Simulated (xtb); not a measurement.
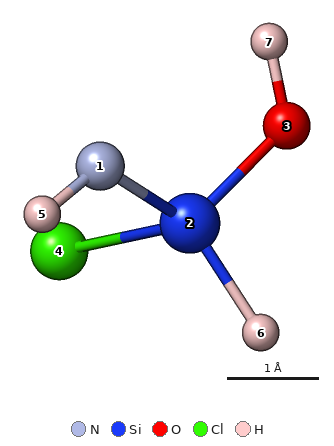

Figure 1. The input geometry (ball-and-stick view, seen at a tilt; atoms are numbered from 1 in the order of the input).

**Run report: SiNH3ClO, frequency calculation**

- system: SiNH3ClO, multiplicity 2, SMILES [NH][SiH](O)Cl
- method: GFN2-xTB (xtb 6.7.1 later snapshot)

The geometry was optimised with GFN2-xTB.

**Input (mol.xyz)**
```
7
start
N     -0.35139500     1.07353900    -0.84619400
Si    -0.06422500    -0.04691100     0.37252400
O      1.43100300    -0.64244300     0.30052900
Cl    -1.42647600    -1.51661600    -0.23080100
H     -1.16160700     1.66640800    -0.90765000
H     -0.25908400     0.15197200     1.79277500
H      1.89308500    -0.75384900    -0.52688300
```

Run on 1 thread of Arm Neoverse V1, 24 GiB of memory available, shared host.

Launched with:
```bash
xtb mol.xyz --ptb -u 1 --hess --raman | tee mol.out
```

**The program's output**
```
* xtb version 6.7.1
   ID    Z sym.   atoms
    1    7 N      1
    2   14 Si     2
    3    8 O      3
    4   17 Cl     4
    5    1 H      5-7

           -------------------------------------------------
          |                Calculation Setup                |
           -------------------------------------------------

          program call               : xtb mol.xyz --ptb -u 1 --hess --raman
          coordinate file            : mol.xyz
          omp threads                :                     1

           -------------------------------------------------
          |                 G F N 2 - x T B                 |
           -------------------------------------------------

      * Hamiltonian:
        H0-scaling (s, p, d)           1.850000    2.230000    2.230000
        zeta-weighting                 0.500000
      * Dispersion:
        s8                             2.700000
        a1                             0.520000
        a2                             5.000000
        s9                             5.000000
      * Repulsion:
        kExp                           1.500000    1.000000
        rExp                           1.000000
      * Coulomb:
        alpha                          2.000000
        third order                    shell-resolved
        anisotropic                    true
        a3                             3.000000
        a5                             4.000000
        cn-shift                       1.200000
        cn-exp                         4.000000
        max-rad                        5.000000

          ...................................................
          :                      SETUP                      :
          :.................................................:
          :  # basis functions                  31          :
          :  # atomic orbitals                  29          :
          :  # shells                           13          :
          :  # electrons                        25          :
          :  max. iterations                   250          :
          :  Hamiltonian                  GFN2-xTB          :
          :  restarted?                      false          :
          :  GBSA solvation                  false          :
          :  PC potential                    false          :
          :  electronic temp.          300.0000000     K    :
          :  accuracy                    1.0000000          :
          :  -> integral cutoff          0.2500000E+02      :
          :  -> integral neglect         0.1000000E-07      :
          :  -> SCF convergence          0.1000000E-05 Eh   :
          :  -> wf. convergence          0.1000000E-03 e    :
          :  Broyden damping             0.4000000          :
          :  net charge                          0          :
          :  unpaired electrons                  1          :
          ...................................................

 iter      E             dE          RMSdq      gap      omega  full diag
   1    -14.8551807 -0.148552E+02  0.904E+00    6.07       0.0  T
   2    -14.8740050 -0.188243E-01  0.532E+00    6.82       1.0  T
   3    -14.8717452  0.225980E-02  0.474E+00    5.98       1.0  T
   4    -14.8951412 -0.233960E-01  0.247E+00    6.46       1.0  T
   5    -14.9017478 -0.660656E-02  0.118E+00    6.69       1.0  T
   6    -14.9033351 -0.158737E-02  0.105E+00    6.71       1.0  T
   7    -14.9044356 -0.110049E-02  0.276E-01    6.72       1.0  T
   8    -14.9043430  0.926453E-04  0.310E-01    6.73       1.0  T
   9    -14.9045002 -0.157208E-03  0.842E-02    6.75       1.0  T
  10    -14.9045007 -0.524210E-06  0.458E-02    6.74       1.0  T
  11    -14.9045077 -0.703378E-05  0.933E-03    6.74       4.1  T
  12    -14.9045078 -0.727426E-07  0.420E-03    6.74       9.0  T
  13    -14.9045078 -0.679354E-08  0.296E-03    6.74      12.8  T
  14    -14.9045078  0.203237E-07  0.402E-03    6.74       9.4  T
  15    -14.9045078 -0.393286E-07  0.119E-03    6.74      31.8  T
  16    -14.9045078 -0.187821E-08  0.825E-04    6.74      45.8  T
  17    -14.9045078 -0.621480E-09  0.546E-04    6.74      69.2  T

   *** convergence criteria satisfied after 17 iterations ***

         #    Occupation            Energy/Eh            Energy/eV
      -------------------------------------------------------------
         1        2.0000           -1.0535845             -28.6695
       ...           ...                  ...                  ...
         7        2.0000           -0.4933816             -13.4256
         8        2.0000           -0.4785695             -13.0225
         9        2.0000           -0.4540756             -12.3560
        10        2.0000           -0.4372647             -11.8986
        11        2.0000           -0.4336704             -11.8008
        12        1.8404           -0.4122855             -11.2189
        13        1.1596           -0.4091287             -11.1330 (HOMO)
        14                         -0.1613820              -4.3914 (LUMO)
        15                         -0.1430500              -3.8926
        16                         -0.0935424              -2.5454
        17                         -0.0242463              -0.6598
        18                          0.0134271               0.3654
       ...                                ...                  ...
        29                          0.8423785              22.9223
      -------------------------------------------------------------
                  HL-Gap            0.2477467 Eh            6.7415 eV
             Fermi-level           -0.3479812 Eh           -9.4691 eV

 SCC (total)                   0 d,  0 h,  0 min,  0.005 sec
 SCC setup                      ...        0 min,  0.000 sec (  1.190%)
 Dispersion                     ...        0 min,  0.000 sec (  0.716%)
 classical contributions        ...        0 min,  0.000 sec (  0.123%)
 integral evaluation            ...        0 min,  0.001 sec ( 11.727%)
 iterations                     ...        0 min,  0.003 sec ( 65.572%)
 molecular gradient             ...        0 min,  0.001 sec ( 18.878%)
 printout                       ...        0 min,  0.000 sec (  1.546%)

         :::::::::::::::::::::::::::::::::::::::::::::::::::::
         ::                     SUMMARY                     ::
         :::::::::::::::::::::::::::::::::::::::::::::::::::::
         :: total energy             -14.815753377814 Eh    ::
         :: gradient norm              0.000077630489 Eh/a0 ::
         :: HOMO-LUMO gap              6.741529543269 eV    ::
         ::.................................................::
         :: SCC energy               -14.904505850582 Eh    ::
         :: -> isotropic ES            0.049400727945 Eh    ::
         :: -> anisotropic ES         -0.000441648311 Eh    ::
         :: -> anisotropic XC          0.002196127790 Eh    ::
         :: -> dispersion             -0.004038477857 Eh    ::
         :: repulsion energy           0.088752472767 Eh    ::
         :: add. restraining           0.000000000000 Eh    ::
         :: total charge               0.000000000032 e     ::
         :::::::::::::::::::::::::::::::::::::::::::::::::::::

           -------------------------------------------------
          |                Numerical Hessian                |
           -------------------------------------------------
step length          :   0.00500
SCC accuracy         :   0.30000
Hessian scale factor :   1.00000
frozen atoms in %    :   0.00000    0
RMS gradient         :   0.00008
estimated CPU  time      0.00 min
Hessian matrix computed using GFN2-xTB.

           -------------------------------------------------
          |                      P T B                      |
           -------------------------------------------------

                              @@@ @

Calculating vibrational intensities using PTB ...
estimated CPU  time      0.01 min
... done.

writing file <hessian>, containing the non-mass-weighted Hessian matrix in atomic units (Eₕ/Bohr²).

 projected vibrational frequencies (cm⁻¹)
eigval :       -0.00    -0.00    -0.00    -0.00     0.00     0.00
eigval :       84.21   187.28   243.38   290.72   336.97   358.41
eigval :      579.80   665.49   736.98   798.36   903.89  1022.61
eigval :     2367.03  3487.95  3656.50
           -------------------------------------------------
          |                Property Printout                |
           -------------------------------------------------

    * Orbital Energies and Occupations

         #    Occupation            Energy/Eh            Energy/eV
      -------------------------------------------------------------
         1        2.0000           -1.0535859             -28.6695
         2        2.0000           -0.7654260             -20.8283
         3        2.0000           -0.6627186             -18.0335
         4        2.0000           -0.5878246             -15.9955
         5        2.0000           -0.5508410             -14.9891
         6        2.0000           -0.4982383             -13.5578
         7        2.0000           -0.4933814             -13.4256
         8        2.0000           -0.4785688             -13.0225
         9        2.0000           -0.4540758             -12.3560
        10        2.0000           -0.4372658             -11.8986
        11        2.0000           -0.4336718             -11.8008
        12        1.8404           -0.4122843             -11.2188
        13        1.1596           -0.4091280             -11.1329 (HOMO)
        14                         -0.1613827              -4.3914 (LUMO)
        15                         -0.1430504              -3.8926
        16                         -0.0935429              -2.5454
        17                         -0.0242473              -0.6598
        18                          0.0134261               0.3653
        19                          0.0150551               0.4097
        20                          0.0198136               0.5392
        21                          0.0201553               0.5485
        22                          0.0401742               1.0932
        23                          0.0744202               2.0251
        24                          0.1142923               3.1101
       ...                                ...                  ...
        29                          0.8423784              22.9223
      -------------------------------------------------------------
                  HL-Gap            0.2477454 Eh            6.7415 eV
             Fermi-level           -0.3479808 Eh           -9.4690 eV

     #   Z          covCN         q      C6AA      α(0)
     1   7          1.684    -0.332    29.289     7.996
     2  14          3.318     0.548   115.649    21.692
     3   8          1.576    -0.458    22.057     6.337
     4  17          0.803    -0.222   106.050    15.753
     5   1          0.861     0.175     1.245     1.748
     6   1          0.922    -0.027     3.565     2.953
     7   1          0.810     0.316     0.673     1.288

 Mol. C6AA /au·bohr⁶  :       1197.905040
 Mol. C8AA /au·bohr⁸  :      46142.743446
 Mol. α(0) /au        :         57.767131

Wiberg/Mayer (AO) data.
largest (>0.10) Wiberg bond orders for each atom

 ---------------------------------------------------------------------------
     #   Z sym  total        # sym  WBO       # sym  WBO       # sym  WBO
 ---------------------------------------------------------------------------
     1   7      2.595 --     2      1.339     5      0.953     4      0.214
     2  14      4.212 --     1      1.339     3      1.197     6      0.855
                             4      0.795
     3   8      2.200 --     2      1.197     7      0.877
     4  17      1.081 --     2      0.795     1      0.214
     5   1      0.968 --     1      0.953
     6   1      0.973 --     2      0.855
     7   1      0.899 --     3      0.877
 ---------------------------------------------------------------------------

Topologies differ in total number of bonds
Writing topology from bond orders to xtbtopo.mol

molecular dipole:
                 x           y           z       tot (Debye)
 q only:        0.275       0.562       0.048
   full:        0.157       0.390       0.121       1.111
molecular quadrupole (traceless):
                xx          xy          yy          xz          yz          zz
 q only:        0.649      -3.861      -1.257      -2.682       0.840       0.607
  q+dip:        0.198      -5.295      -1.451      -3.269       0.797       1.253
   full:        1.136      -4.691      -0.742      -3.348       1.651      -0.394

           -------------------------------------------------
          |               Frequency Printout                |
           -------------------------------------------------
 projected vibrational frequencies (cm⁻¹)
eigval :       -0.00    -0.00    -0.00    -0.00     0.00     0.00
eigval :       84.21   187.28   243.38   290.72   336.97   358.41
eigval :      579.80   665.49   736.98   798.36   903.89  1022.61
eigval :     2367.03  3487.95  3656.50
 reduced masses (amu)
    1:      6.28    2:     16.32    3:     12.63    4:     11.09    5:     14.28    6:      5.90
    7:     10.06    8:      3.16    9:      2.44   10:      1.94   11:      1.17   12:      9.12
   13:      1.08   14:      1.04   15:      1.18   16:      1.30   17:      5.89   18:     10.73
   19:      1.04   20:      1.08   21:      1.07
 IR intensities (km·mol⁻¹)
    1:      0.82    2:      0.07    3:      0.29    4:      0.18    5:      0.22    6:      0.40
    7:     21.70    8:      2.03    9:    114.14   10:     54.98   11:     46.03   12:    156.61
   13:     41.94   14:     41.79   15:    100.25   16:    236.73   17:     81.23   18:    158.88
   19:    101.36   20:     99.51   21:    141.22
 Raman intensities (Ä⁴*amu⁻¹)
    1:      0.48    2:      0.04    3:      0.42    4:      0.10    5:      0.09    6:      0.12
    7:      5.22    8:      3.65    9:      1.84   10:      1.26   11:      7.68   12:     47.36
   13:     21.76   14:      9.72   15:      5.62   16:      5.23   17:     11.75   18:      9.79
   19:    217.49   20:     72.41   21:     82.05
 output can be read by thermo (or use thermo option).
 writing <g98.out> molden fake output.
 recommended (thermochemical) frequency scaling factor: 1.0
           -------------------------------------------------
Molecule has no symmetry elements
It seems to be the C1 point group
          |             Thermodynamic Functions             |
           -------------------------------------------------

c1  symmetry found (for desy threshold:  0.10E+00) used in thermo

          ...................................................
          :                      SETUP                      :
          :.................................................:
          :  # frequencies                          15      :
          :  # imaginary freq.                       0      :
          :  linear?                             false      :
          :  only rotor calc.                    false      :
          :  symmetry                               c1      :
          :  rotational number                       1      :
          :  scaling factor                  1.0000000      :
          :  rotor cutoff                   50.0000000 cm⁻¹ :
          :  imag. cutoff                  -20.0000000 cm⁻¹ :
          :.................................................:

    mode    ω/cm⁻¹     T·S(HO)/kcal·mol⁻¹    T·S(FR)/kcal·mol⁻¹   T·S(vib)
   ------------------------------------------------------------------------
       1     84.21    -1.13005 ( 88.95%)    -0.90168 ( 11.05%)    -1.10481
       2    187.28    -0.67221 ( 99.49%)    -0.66515 (  0.51%)    -0.67218
       3    243.38    -0.53012 ( 99.82%)    -0.58757 (  0.18%)    -0.53023
       4    290.72    -0.43820 ( 99.91%)    -0.53493 (  0.09%)    -0.43829
   ------------------------------------------------------------------------

   temp. (K)  partition function   enthalpy   heat capacity  entropy
                                   cal/mol     cal/K/mol   cal/K/mol   J/K/mol
 298.15  VIB   17.4                 2237.278     14.564     13.097
         ROT  0.109E+06              888.727      2.981     26.023
         INT  0.189E+07             3126.005     17.545     39.120
         TR   0.290E+26             1481.212      4.968     39.614
         TOT                        4607.2175    22.5129    78.7342   329.4237

       T/K    H(0)-H(T)+PV         H(T)/Eh          T*S/Eh         G(T)/Eh
   ------------------------------------------------------------------------
    298.15    0.734207E-02    0.431539E-01    0.374091E-01    0.574478E-02
   ------------------------------------------------------------------------

         :::::::::::::::::::::::::::::::::::::::::::::::::::::
         ::                  THERMODYNAMIC                  ::
         :::::::::::::::::::::::::::::::::::::::::::::::::::::
         :: total free energy         -14.810008593756 Eh   ::
         ::.................................................::
         :: total energy              -14.815753378563 Eh   ::
         :: zero point energy           0.035811858302 Eh   ::
         :: G(RRHO) w/o ZPVE           -0.030067073495 Eh   ::
         :: G(RRHO) contrib.            0.005744784807 Eh   ::
         :::::::::::::::::::::::::::::::::::::::::::::::::::::

           -------------------------------------------------
          | TOTAL ENERGY              -14.815753378563 Eh   |
          | TOTAL ENTHALPY            -14.772599451845 Eh   |
          | TOTAL FREE ENERGY         -14.810008593756 Eh   |
          | GRADIENT NORM               0.000077434238 Eh/α |
          | HOMO-LUMO GAP               6.741494174970 eV   |
           -------------------------------------------------

------------------------------------------------------------------------
------------------------------------------------------------------------
 total:
 *  cpu-time:     0 d,  0 h,  0 min,  0.929 sec
 * ratio c/w:     1.000 speedup
 SCF:
 *  cpu-time:     0 d,  0 h,  0 min,  0.005 sec
 * ratio c/w:     1.000 speedup
 analytical hessian:
 *  cpu-time:     0 d,  0 h,  0 min,  0.916 sec
 * ratio c/w:     1.000 speedup
```

**Standard error**
```
normal termination of xtb
```

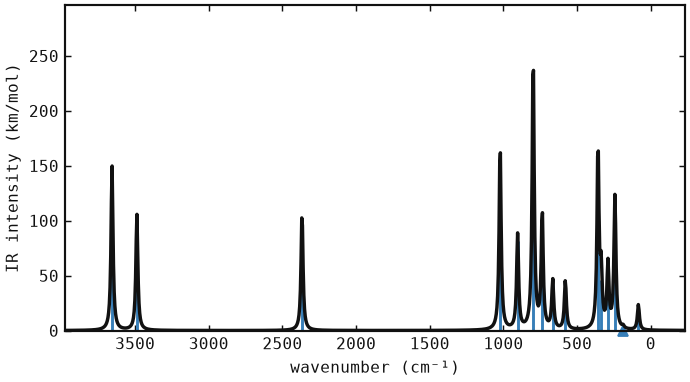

Figure 2. Harmonic infrared spectrum, unscaled: sticks (degenerate modes added up, dark ones marked on the axis) with a Lorentzian envelope of 16 cm⁻¹ full width, scaled to the tallest stick. 15 modes from 84 to 3656 cm⁻¹, none imaginary. The strongest line is at 798 cm⁻¹ (237 km/mol). All modes, in cm⁻¹ (km/mol): 84 (22), 187 (2.0), 243 (114), 291 (55), 337 (46), 358 (157), 580 (42), 665 (42), 737 (100), 798 (237), 904 (81), 1023 (159), 2367 (101), 3488 (100), 3656 (141).

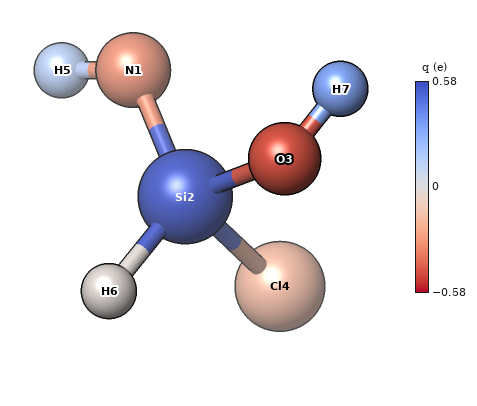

Figure 3. Mulliken charges, as the colour of each atom (ball-and-stick view, seen at a tilt; atoms are numbered from 1 in the order of the input). By element: N −0.33, Si +0.55, O −0.46, Cl −0.22 and H −0.03 to +0.32 e.

**Summary**

```csv
quantity,value
outcome,converged
electrons treated,25
total energy,−14.815753 hartree
dispersion energy,−0.004038 hartree
basis functions,31
zero-point energy,0.035812 hartree
dipole moment,1.11 D
"wavenumbers, lowest and highest",84 and 3656 cm⁻¹
wall time,0.94 s
peak memory,0.076 GiB
```

**Notes**

Further notes kept with the run: no spin polarisation: high-spin states lie too high.
